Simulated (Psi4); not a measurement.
## CuH2ClO: single-point calculation

System: CuH2ClO, SMILES [OH2+][Cu-][Cl].
Method: TPSSh/cc-pVDZ, RKS (Psi4 1.11).

The geometry comes from this level: PBE0-D4/def2-TZVP.

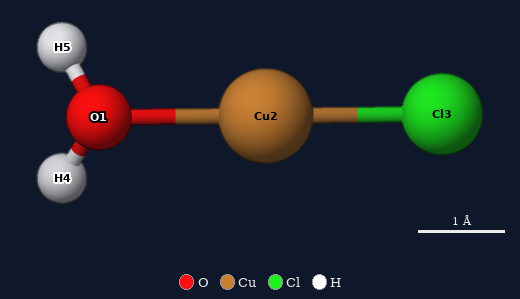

Fig. 1: The structure as given in the input (ball-and-stick view, seen on its broad side; atoms are numbered from 1 in the order of the input). Sticks mark near contacts. Bond lengths as drawn: Cl–Cu 2.07 Å, Cu–O 1.96 Å and H–O 0.96 Å.

**Input file (run.py)**
```python
import psi4

psi4.set_memory('1600 MB')
psi4.set_num_threads(1)
psi4.set_output_file('clcuh2o.out', False)

m = psi4.geometry("""
0 1
O     -0.651300     0.716900    -0.357000
Cu     0.713600    -0.423800     0.458100
Cl     2.150600    -1.649200     1.309900
H     -1.560200     0.489100    -0.137400
H     -0.602700     0.793300    -1.315100
symmetry c1
""")

psi4.set_options({
    'basis': 'cc-pVDZ',
    'scf_type': 'df',
    'scf_initial_accelerator': 'none',
})

e_tot = psi4.energy('tpssh', molecule=m)
print('E =', round(e_tot, 9))
for k, v in sorted(psi4.core.scalar_variables().items()):
    print(f'{k:45s} {v:18.10f}')
```

Run on 1 thread of Intel Xeon (Granite Rapids), 16 GiB of memory available, shared host.

Launched with:
```bash
python run.py
```

**What the program printed**
```
Psi4 1.11 release

   => Loading Basis Set <=

    Name: CC-PVDZ
    Role: ORBITAL
    Keyword: BASIS

         ---------------------------------------------------------
                                   SCF
                              RKS Reference
                        1 Threads,   1525 MiB Core
         ---------------------------------------------------------

  ==> Geometry <==

    Molecular point group: c1
    Full point group: C1

    Geometry (in Angstrom), charge = 0, multiplicity = 1:

       Center              X                  Y                   Z               Mass
    ------------   -----------------  -----------------  -----------------  -----------------
         O           -1.578866011817     1.334462026488    -0.939005622385    15.994914619570
         CU          -0.213966011817     0.193762026488    -0.123905622385    62.929597720000
         CL           1.223033988183    -1.031637973512     0.727894377615    34.968852682000
         H           -2.487766011817     1.106662026488    -0.719405622385     1.007825032230
         H           -1.530266011817     1.410862026488    -1.897105622385     1.007825032230

  Running in c1 symmetry.

  Rotational constants: A =     11.08023  B =      0.07971  C =      0.07937 [cm^-1]
  Rotational constants: A = 332176.93331  B =   2389.51072  C =   2379.45668 [MHz]
  Nuclear repulsion =  231.825758358598478

  Charge       = 0
  Multiplicity = 1
  Electrons    = 56
  Nalpha       = 28
  Nbeta        = 28

  ==> Algorithm <==

  SCF Algorithm Type is DF.
  DIIS enabled.
  MOM disabled.
  Fractional occupation disabled.
  Guess Type is SAD.
  Energy threshold   = 1.00e-06
  Density threshold  = 1.00e-06
  Integral threshold = 1.00e-12

  ==> Primary Basis <==

  Basis Set: CC-PVDZ
    Blend: CC-PVDZ
    Number of shells: 35
    Number of basis functions: 85
    Number of Cartesian functions: 93
    Spherical Harmonics?: true
    Max angular momentum: 3

  ==> DFT Potential <==

   => LibXC <=

    Version 7.1.2

   => Composite Functional: TPSSH <=

    TPSSh Hyb-GGA Exchange-Correlation Functional

    Deriv               =              1
    GGA                 =           TRUE
    Meta                =           TRUE

    Exchange Hybrid     =           TRUE
    MP2 Hybrid          =          FALSE

   => Exchange Functionals <=

    0.9000   Tao, Perdew, Staroverov & Scuseria

   => Exact (HF) Exchange <=

    0.1000               HF

   => Correlation Functionals <=

    1.0000   Tao, Perdew, Staroverov & Scuseria

   => LibXC Density Thresholds  <==

    XC_HYB_MGGA_XC_TPSSH:  1.00E-15

   => Molecular Quadrature <=

    Radial Scheme          =       TREUTLER
    Pruning Scheme         =           NONE
    Nuclear Scheme         =       TREUTLER

    Blocking Scheme        =         OCTREE
    BS radius alpha        =              1
    Pruning alpha          =              1
    Radial Points          =             75
    Spherical Points       =            302
    Total Points           =         109072
    Total Blocks           =            891
    Max Points             =            256
    Max Functions          =             85
    Weights Tolerance      =       1.00E-15

   => Loading Basis Set <=

    Name: (CC-PVDZ AUX)
    Role: JKFIT
    Keyword: DF_BASIS_SCF

  ==> Integral Setup <==

  DFHelper Memory: AOs need 0.030 GiB; user supplied 0.558 GiB.
  SCF_SUBTYPE=INCORE selected. In-core MEM_DF algorithm will be used.
  Using in-core AOs.

  ==> MemDFJK: Density-Fitted J/K Matrices <==

    J tasked:                   Yes
    K tasked:                   Yes
    wK tasked:                   No
    Memory [MiB]:               571
    Algorithm:                 Core
    Schwarz Cutoff:           1E-12
    Mask sparsity (%):       0.1107
    Fitting Condition:        1E-10

   => Auxiliary Basis Set <=

  Basis Set: (CC-PVDZ AUX)
    Blend: CC-PVDZ-JKFIT + DEF2-UNIVERSAL-JKFIT
    Number of shells: 136
    Number of basis functions: 492
    Number of Cartesian functions: 638
    Spherical Harmonics?: true
    Max angular momentum: 6

  Cached 100.0% of DFT collocation blocks in 0.559 [GiB].

  Minimum eigenvalue in the overlap matrix is 5.2365881997E-03.
  Reciprocal condition number of the overlap matrix is 1.0886292269E-03.
    Using symmetric orthogonalization.

  ==> Pre-Iterations <==

  SCF Guess: Superposition of Atomic Densities via on-the-fly atomic UHF (no occupation information).

   -------------------------
    Irrep   Nso     Nmo
   -------------------------
     A         85      85
   -------------------------
    Total      85      85
   -------------------------

  ==> Iterations <==

                           Total Energy        Delta E     RMS |[F,P]|

   @DF-RKS iter SAD: -2175.00011268365961   -2.17500e+03   0.00000e+00
   @DF-RKS iter   1: -2173.59537426000770    1.40474e+00   5.06129e-02 DIIS
   @DF-RKS iter   2: -2132.29661242833527    4.12988e+01   1.08201e-01 DIIS
   @DF-RKS iter   3: -2175.60890276241935   -4.33123e+01   2.62360e-02 DIIS
   @DF-RKS iter   4: -2174.78804557102558    8.20857e-01   2.67549e-02 DIIS
   @DF-RKS iter   5: -2177.14534919047037   -2.35730e+00   9.32879e-03 DIIS
   @DF-RKS iter   6: -2177.21745923066192   -7.21100e-02   4.81262e-03 DIIS
   @DF-RKS iter   7: -2177.27898003918244   -6.15208e-02   1.92770e-03 DIIS
   @DF-RKS iter   8: -2177.28840464488530   -9.42461e-03   3.22701e-04 DIIS
   @DF-RKS iter   9: -2177.28873240524445   -3.27760e-04   9.46074e-05 DIIS
   @DF-RKS iter  10: -2177.28875373348501   -2.13282e-05   4.55523e-05 DIIS
   @DF-RKS iter  11: -2177.28875715008326   -3.41660e-06   4.30939e-06 DIIS
   @DF-RKS iter  12: -2177.28875717731171   -2.72285e-08   2.45710e-06 DIIS
   @DF-RKS iter  13: -2177.28875718712652   -9.81481e-09   2.46722e-07 DIIS
  Energy and wave function converged.

  ==> Post-Iterations <==

   Electrons on quadrature grid:
      Ntotal   =   56.0000001810 ; deviation = 1.810e-07

    Orbital Energies [Eh]
    ---------------------

    Doubly Occupied:

       1A   -322.752676     2A   -101.308276     3A    -38.632547
       4A    -33.809597     5A    -33.808633     6A    -33.807674
       7A    -19.180452     8A     -9.298240     9A     -7.043242
      10A     -7.038709    11A     -7.038602    12A     -4.239319
      13A     -2.736179    14A     -2.727608    15A     -2.725978
      16A     -1.096326    17A     -0.709825    18A     -0.613779
      19A     -0.501458    20A     -0.405181    21A     -0.303203
      22A     -0.272597    23A     -0.270463    24A     -0.235473
      25A     -0.235432    26A     -0.216507    27A     -0.212624
      28A     -0.209318

    Virtual:

      29A     -0.057780    30A      0.012000    31A      0.022059
      32A      0.035683    33A      0.068901    34A      0.115736
      35A      0.130284    36A      0.192042    37A      0.194552
      38A      0.361305    39A      0.408998    40A      0.434535
      41A      0.438461    42A      0.455534    43A      0.509679
      44A      0.554849    45A      0.576844    46A      0.649508
      47A      0.663276    48A      0.797498    49A      0.805415
      50A      0.805670    51A      0.856817    52A      0.893989
      53A      0.911181    54A      0.937692    55A      0.983120
      56A      1.030982    57A      1.054352    58A      1.209603
      59A      1.326925    60A      1.355139    61A      1.365967
      62A      1.399995    63A      1.489168    64A      1.616050
      65A      1.670885    66A      2.024848    67A      2.066326
      68A      2.151057    69A      2.771360    70A      2.776692
      71A      2.829506    72A      2.839553    73A      2.866740
      74A      2.894229    75A      3.009297    76A      3.139917
      77A      3.432768    78A      3.673698    79A      4.799393
      80A      4.799405    81A      4.804646    82A      4.804654
      83A      4.819849    84A      4.830051    85A      4.944639

    Final Occupation by Irrep:
              A
    DOCC [    28 ]
    NA   [    28 ]
    NB   [    28 ]

  @DF-RKS Final Energy: -2177.28875718712652

   => Energetics <=

    Nuclear Repulsion Energy =            231.8257583585984776
    One-Electron Energy =               -3491.1068489444842271
    Two-Electron Energy =                1176.6319027863621614
    DFT Exchange-Correlation Energy =     -94.6395693876028474
    Empirical Dispersion Energy =           0.0000000000000000
    VV10 Nonlocal Energy =                  0.0000000000000000
    Total Energy =                      -2177.2887571871269756

Computation Completed

Properties will be evaluated at   0.000000,   0.000000,   0.000000 [a0]

Properties computed using the SCF density matrix

 Multipole Moments:

 ------------------------------------------------------------------------------------
     Multipole            Electronic (a.u.)      Nuclear  (a.u.)        Total (a.u.)
 ------------------------------------------------------------------------------------

 L = 1.  Multiply by 2.5417464519 to convert [e a0] to [Debye]
 Dipole X            :          1.4942007           -3.8973649           -2.4031641
 Dipole Y            :         -0.9361897            2.4084058            1.4722162
 Dipole Z            :          0.9730649           -2.5466230           -1.5735581
 Magnitude           :                                                    3.2278016

 ------------------------------------------------------------------------------------

	total time  =         14 seconds =       0.23 minutes
```

**Standard output**
```
E = -2177.288757187
CURRENT ENERGY                                  -2177.2887571871
CURRENT REFERENCE ENERGY                        -2177.2887571871
DD SOLVATION ENERGY                                 0.0000000000
DFT FUNCTIONAL TOTAL ENERGY                     -2177.2887571871
DFT TOTAL ENERGY                                -2177.2887571871
DFT VV10 ENERGY                                     0.0000000000
DFT XC ENERGY                                     -94.6395693876
GRID ELECTRONS ALPHA                               28.0000000905
GRID ELECTRONS BETA                                28.0000000905
GRID ELECTRONS TOTAL                               56.0000001810
NUCLEAR REPULSION ENERGY                          231.8257583586
ONE-ELECTRON ENERGY                             -3491.1068489445
PCM POLARIZATION ENERGY                             0.0000000000
PE ENERGY                                           0.0000000000
SCF ITERATION ENERGY                            -2177.2887571871
SCF ITERATIONS                                     13.0000000000
SCF TOTAL ENERGY                                -2177.2887571871
TWO-ELECTRON ENERGY                              1176.6319027864
XC GRID RADIAL POINTS                              75.0000000000
XC GRID SPHERICAL POINTS                          302.0000000000
XC GRID TOTAL POINTS                           109072.0000000000
```

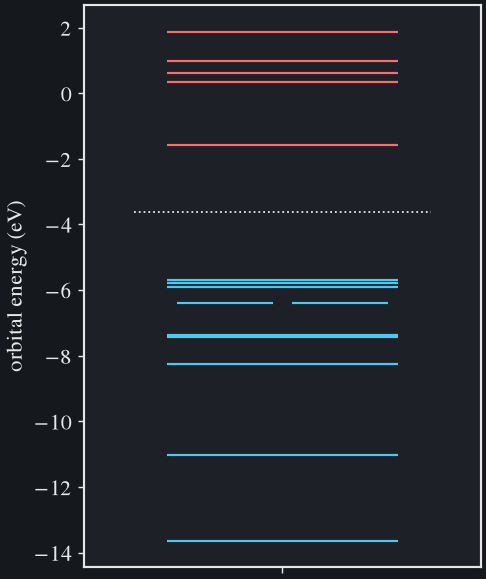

Fig. 2: Orbital energies near the frontier; the dotted line parts filled from empty levels, and levels within 0.02 eV of each other stand side by side. Highest filled −5.70 eV, lowest empty −1.57 eV, 4.13 eV apart.

**Summary**

- outcome: converged
- total energy: −2177.288757 hartree
- basis functions: 85
- HOMO: −5.70 eV
- LUMO: −1.57 eV
- dipole moment: 8.20 D
- wall time: 15 s
- peak memory: 1.3 GiB
